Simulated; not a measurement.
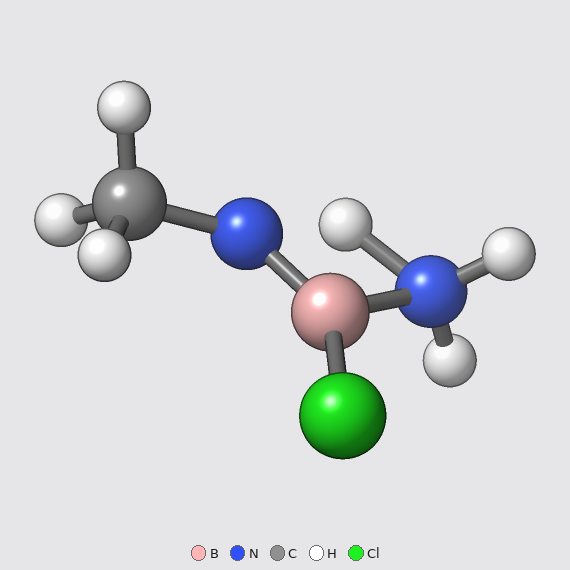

The geometry was computed by a saddle-point search with PBE0-D4/def2-TZVP. Method: RKS PBE0-D4/def2-TZVPP.

What does the calculation give?

The species is CH₆BClN₂.
- HOMO energy (Kohn–Sham orbital): −6.81 eV
- LUMO energy (Kohn–Sham orbital): 0.43 eV
- HOMO–LUMO gap: 7.23 eV

The PBE0-D4/def2-TZVPP run behind this (11 atoms in its input) took 5 s (wall time) on 4 threads of Intel Xeon at 2.5 GHz. The host was shared with other jobs. The program was a development build.
